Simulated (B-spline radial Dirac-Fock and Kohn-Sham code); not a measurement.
Ra⁴⁺ in the configuration [Xe] 4f14 5d10 6s2 6p4. Level of theory: Dirac–Fock ΔSCF energies in intermediate coupling of the two holes, Coulomb rates, valence shells as spectators; calculated with a radial B-spline solver.

What should this plot look like? The Auger multiplet of an L3 hole with both final holes in M23, broadened by 10 eV full width and differentiated. Kinetic energies count from the vacuum level; very weak lines are left out. Lines are named by their largest jj component, which in light atoms can differ from the customary names.

The strongest line is L3-M3M3 J=2 at 7.7348 keV (41 % of the multiplet), followed by L3-M2M3 J=2 at 7.0255 keV (32 %), L3-M2M3 J=1 at 7.0373 keV (14 %), L3-M3M3 J=0 at 7.7115 keV (13 %). The lines shown span 7.026 keV to 7.735 keV.

The computed plot:

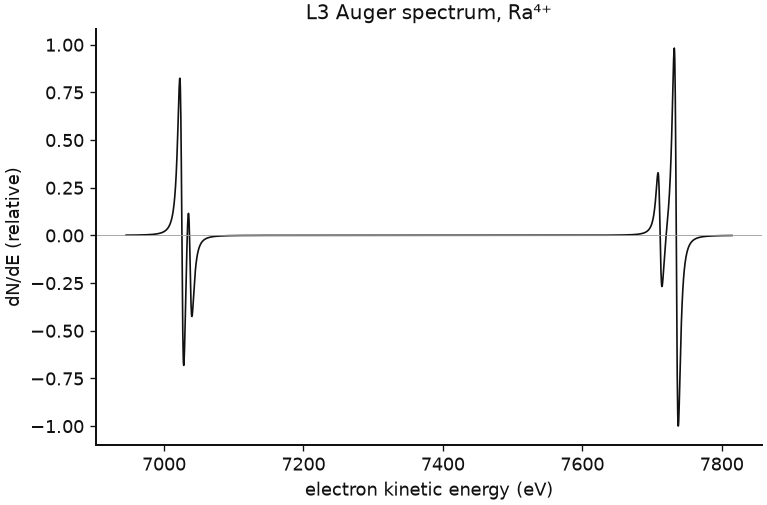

Run time: the run behind this took 79 s on one thread of Intel Xeon Platinum 8375C (Ice Lake). The host was shared, so the time is rough.
